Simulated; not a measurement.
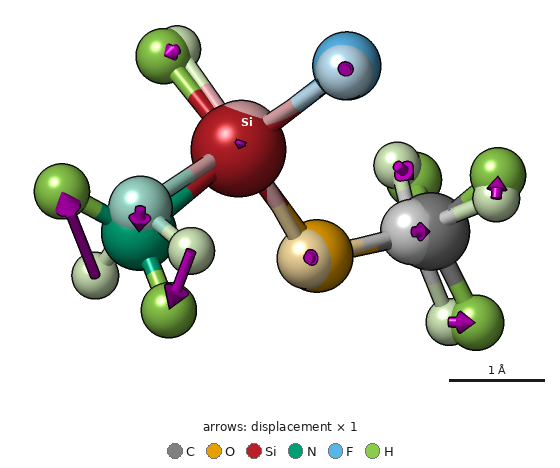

This is a relaxation of CH6FNOSi (coarse preliminary run). The starting structure is drawn faded, the final one solid; purple arrows show the displacements, at their true length. The two geometries are superimposed by the best rigid fit.

The picture is a ball-and-stick view, seen from a free direction.

The start comes from a force field.

Method: RKS PBE-D4/def2-SVP.

The input:
```yaml
crystal:
  periodic: [false, false, false]
  atoms:
    - {symbol: C, position_ang: [-1.028800, 1.325000, -0.352500]}
    - {symbol: O, position_ang: [-0.436100, 0.130400, -0.620900]}
    - {symbol: Si, position_ang: [0.350900, -0.585800, 0.610200]}
    - {symbol: N, position_ang: [1.352300, -1.796100, -0.125400]}
    - {symbol: F, position_ang: [1.418400, 0.451100, 1.225200]}
    - {symbol: H, position_ang: [-0.355900, 2.161500, -0.084300]}
    - {symbol: H, position_ang: [-1.819000, 1.269600, 0.414700]}
    - {symbol: H, position_ang: [-1.533700, 1.708800, -1.292800]}
    - {symbol: H, position_ang: [-0.534900, -1.131200, 1.670800]}
    - {symbol: H, position_ang: [0.666700, -2.248200, -0.775100]}
    - {symbol: H, position_ang: [1.985500, -1.342100, -0.649400]}
basis:
  gaussian: {orbitals: def2-SVP}
hamiltonian: {xc: pbe, dispersion: d4}
relax: {f_tol: 0.03, max_steps: 200}
```

### What happened in the run?

H10 moves most after the best rigid fit: 1.29 Å. By element the largest moves are H 1.29 Å, N 0.31 Å, C 0.21 Å, O 0.17 Å, F 0.15 Å, Si 0.10 Å. Among the contacts that change: N4–H11 0.939 → 1.021 Å, C1–O2 1.360 → 1.417 Å, O2–Si3 1.627 → 1.665 Å, Si3–F5 1.610 → 1.648 Å. Among the angles between lasting bonds that change: Si3–N4–H10 100.7° → 121.3°, Si3–N4–H11 106.8° → 121.6°, N4–Si3–F5 103.2° → 115.3°. Over 20 accepted moves (25 points after the start) the energy falls by 15.7 kcal/mol. The largest force component goes from 4.4 to 0.019 eV/Å. The line search rejected the trial steps at points 3, 6, 10, 16, 20 of the run, counted from 0.

The run behind this (11 atoms in its input) took 20 s (wall time) on 4 threads (processor not recorded). The program was a development build.
